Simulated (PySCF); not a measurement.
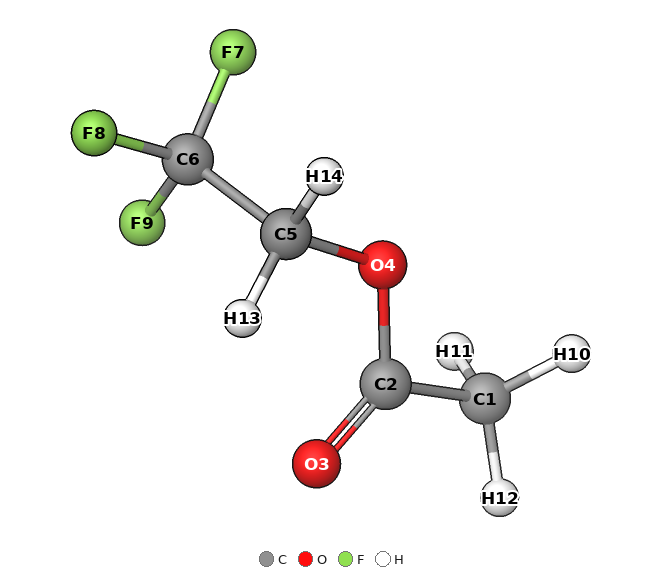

Computed geometry: PBE0-D3(BJ)/def2-SVP optimisation. No frequency run is at hand to confirm it as a minimum. Properties computed with B3LYP/pcJ-1 indirect spin-spin coupling, non-relativistic, gas phase (PySCF 2.14.0). Isotopes: 13C, 19F, 1H, 17O.

Give the spin–spin coupling constants of these pairs, with the number of bonds between them: C6/F9, C6/F8, C5/F7, C5/F9, F7/F9, F8/F9, O4/F8, O4/F7, O4/F9, F7/H14, F7/H13, F9/H13.

```csv
pair,bonds apart,J (Hz)
"C6, F9",1,−346.7
"C6, F8",1,−339.8
"C5, F7",2,32.1
"C5, F9",2,32.0
"F7, F9",2,46.9
"F8, F9",2,74.1
"O4, F8",3,2.4
"O4, F7",3,2.7
"O4, F9",3,2.9
"F7, H14",3,2.7
"F7, H13",3,26.1
"F9, H13",3,1.2
```

Density functionals are unreliable for couplings to fluorine, so those rows may be far off.

Timing: the B3LYP/pcJ-1 indirect spin-spin coupling run behind this (14 atoms in its input) took 80 s (wall time) on one thread (processor not recorded).
